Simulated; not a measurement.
# S2F2 (Thio-thionyl fluoride) at RPA@PBE0/def2-SVPD

Aim: the electronic atomisation energy of S2F2 (Thio-thionyl fluoride) at RPA@PBE0/def2-SVPD, from 3 runs. 

The results are computed with an electronic-structure code.

33 further runs of the same task are left out: 33 set aside as unsound or not needed.

## (1) Starting point

S2F2: 4 atoms, total charge 0, spin state singlet. SMILES: `FS(F)=S`. The coordinates come from a PBE0-D4/def2-TZVP relaxation.

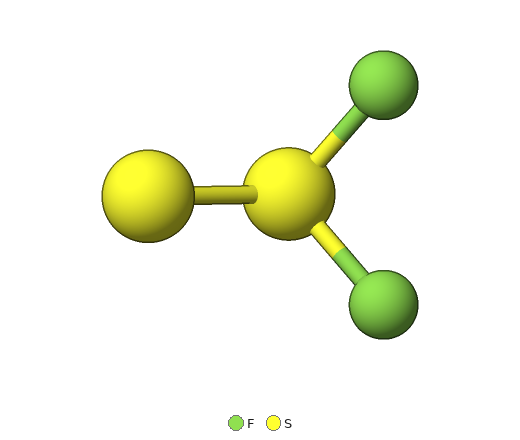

The structure, seen from a chosen angle (fluorine green, sulfur yellow).

## (2) The energy at RPA@PBE0/def2-SVPD

File molecule.yaml:

```yaml
crystal:
  periodic: [false, false, false]
  atoms:
    - {symbol: F, position_ang: [0.734930, 0.336790, 1.199050]}
    - {symbol: S, position_ang: [-0.480890, -0.090070, 0.240730]}
    - {symbol: F, position_ang: [0.313460, -1.382440, -0.286190]}
    - {symbol: S, position_ang: [-0.567510, 1.135710, -1.153590]}
basis:
  gaussian: {orbitals: def2-SVPD}
accuracy: high
correlation: {method: rpa, frozen_orbitals: {F: 1, S: 5}}
hamiltonian: {xc: pbe0}
```

Launch:

```sh
$ dft run molecule.yaml --threads 1 --pin off --max-ram 3480MiB --events-out events.jsonl --progress --plain --runs-dir runs
```

The program printed:

```text
Warning: RAYON_NUM_THREADS=1 ignored (pool sized by the plan → 1); use --threads N
Functional definition: PBE0
  name "PBE0"
  parameter a = 0.25
  parameter kappa = 0.804
  parameter beta = 0.06672455060314922
  exchange = (1 - a)*pbe_x(kappa = kappa, mu = beta*pi^2/3) + a*exact_x
  correlation = pbe_c(beta = beta)
1885 factors; integrals over basis functions are off by at most 3.1e-9 eV
mean field evaluation 1: about -27076.8211 eV, gradient 4.1e1 eV
mean field evaluation 2: about -27077.0166 eV, gradient 4.1e1 eV
mean field evaluation 4: about -27079.9579 eV, gradient 4.9e0 eV
mean field evaluation 8: about -27080.0362 eV, gradient 1.5e-1 eV
mean field evaluation 16: about -27080.0363 eV, gradient 3.7e-5 eV
mean field -27080.03626830 eV, -995.1729773522 hartree, gradient 7.8e-8 eV, S^2 0.000000; 0 other end points of the search recorded, 0 dependent functions left out
12 core orbitals not correlated: weight in the atoms' cores, before any rotation towards them, 1.000 or more for the frozen orbitals, at most 0.000 for the correlated occupied ones
reference -27032.59842895 eV, -993.4296689107 hartree; 13, 13 occupied and 75, 75 virtual orbitals, 1885 factors
Total energy: -27058.10645113 eV, -994.3670714356 hartree
```

Wall time 10 s (1 thread of Arm Neoverse V2, shared host); peak memory 0.32 GiB.

## (3) The F atom

File job.yaml:

```yaml
crystal:
  periodic: [false, false, false]
  atoms:
    - symbol: F
      position_ang: [0.000000, 0.000000, 0.000000]
basis:
  gaussian:
    orbitals: def2-SVPD
magnetization:
  spin_polarized: true
  initial_magnetization: 1
hamiltonian:
  xc: pbe0
correlation:
  method: rpa
  frozen_orbitals: {F: 1}
accuracy: high
```

Run the same way, it converges to -99.50766 Eh (log not shown).

## (4) The S atom

File molecule.yaml:

```yaml
crystal:
  periodic: [false, false, false]
  atoms:
    - symbol: S
      position_ang: [0.000000, 0.000000, 0.000000]
basis:
  gaussian:
    orbitals: def2-SVPD
total_charge: 0
magnetization:
  spin_polarized: true
  initial_magnetization: 2
hamiltonian:
  xc: pbe0
correlation:
  method: rpa
  frozen_orbitals: {S: 5}
accuracy: high
```

Run the same way, it converges to -397.52449 Eh (log not shown).

## (5) Summary of results

At RPA@PBE0/def2-SVPD, 12 core orbitals frozen:

```
                                  quantity          value
                    molecule: total energy  -994.36707 Eh
molecule: RPA correlation energy (valence)     -937.4 mEh
                      F atom: total energy   -99.50766 Eh
  F atom: RPA correlation energy (valence)     -220.5 mEh
 F atom: ⟨S²⟩ of the reference determinant          0.752
                      S atom: total energy  -397.52449 Eh
  S atom: RPA correlation energy (valence)     -156.0 mEh
 S atom: ⟨S²⟩ of the reference determinant          2.004
             electronic atomisation energy       8.239 eV
```

Taking the molecule apart into free atoms costs 8.24 eV (190 kcal/mol), before zero-point energy and without spin-orbit coupling.
